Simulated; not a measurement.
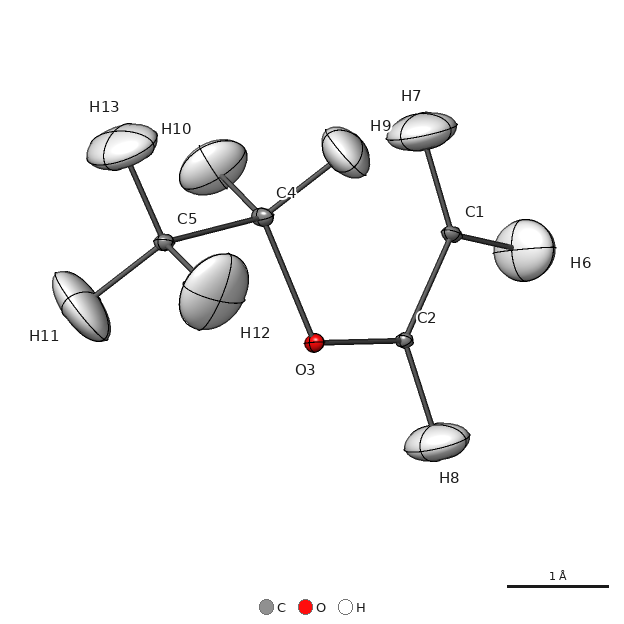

Displacement ellipsoids at the 50 % level, enlarged 1.5 times, from the internal vibrations of the free molecule (harmonic, no overall translation or rotation; no half-axis is drawn under 0.075 Å). Vibrations computed with RKS PBE0-D4/def2-TZVP. Temperature: 0 K (zero-point motion alone).

Give the displacement parameters, one line for each set of equivalent atoms.

```json
{"atom": "C1", "U_eq (Å²)": "0.0017", "rms amplitudes (Å)": "0.028, 0.045, 0.048"}
{"atom": "C2", "U_eq (Å²)": "0.0013", "rms amplitudes (Å)": "0.028, 0.035, 0.042"}
{"atom": "O3", "U_eq (Å²)": "0.0017", "rms amplitudes (Å)": "0.029, 0.040, 0.052"}
{"atom": "C4", "U_eq (Å²)": "0.0021", "rms amplitudes (Å)": "0.036, 0.041, 0.059"}
{"atom": "C5", "U_eq (Å²)": "0.0018", "rms amplitudes (Å)": "0.036, 0.040, 0.049"}
{"atom": "H6", "U_eq (Å²)": "0.0170", "rms amplitudes (Å)": "0.082, 0.131, 0.164"}
{"atom": "H7", "U_eq (Å²)": "0.0176", "rms amplitudes (Å)": "0.078, 0.139, 0.165"}
{"atom": "H8", "U_eq (Å²)": "0.0153", "rms amplitudes (Å)": "0.077, 0.115, 0.163"}
{"atom": "H9, H10", "U_eq (Å²)": "0.0154", "rms amplitudes (Å)": "0.084, 0.122, 0.156"}
{"atom": "H11, H12", "U_eq (Å²)": "0.0211", "rms amplitudes (Å)": "0.080, 0.148, 0.187"}
{"atom": "H13", "U_eq (Å²)": "0.0187", "rms amplitudes (Å)": "0.079, 0.136, 0.177"}
```

A run of the PBE0-D4/def2-TZVP vibrational analysis behind this (13 atoms in its input) needed 2.7 min of wall time on 4 threads of Arm Neoverse V1. Launch command: `dft run in.yaml --threads 4 --pin off --events-out ev --progress --plain --max-ram 10444MiB`. The host was shared, and the program was a development build.
